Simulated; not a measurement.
# A vibronic line shape, S = 45.4

A model of a colour centre with displaced harmonic modes; the modes are chosen for illustration and stand for no material. The left panel shows one vibration and how strongly an electronic transition excites it, the right one the spectrum that follows at 0 K. The transition without any vibration lies at 4.074 eV (dashed).

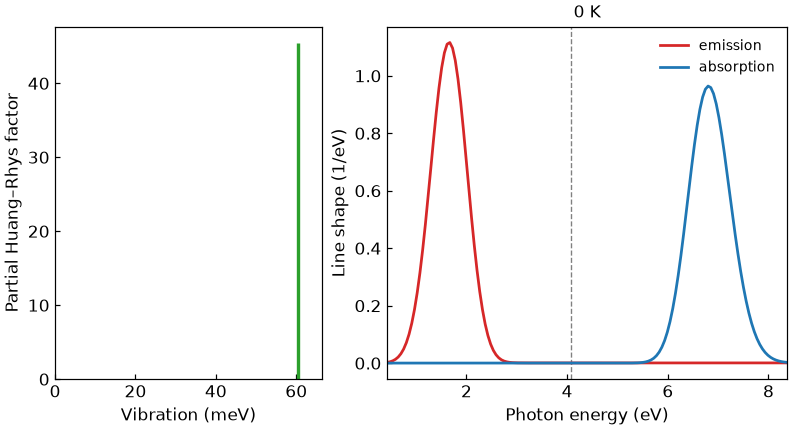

The Huang–Rhys factor is 45.40, the mean number of quanta that the transition leaves behind at low temperature, and the relaxation energy 2.74 eV. At absolute zero the zero-phonon line has a share exp(−45.40) = 1.9 × 10⁻²⁰ of the line shape, before the factor of the photon energy that emission and absorption add, so the spectrum is all sideband. Emission peaks at 1.670 eV and absorption at 6.800 eV, on either side of the zero-phonon line.

Values given without a source come from calculations.

Run time: 0.78 s on 1 thread of Arm Neoverse N1, shared host (sum-sidebands (post-processing)).
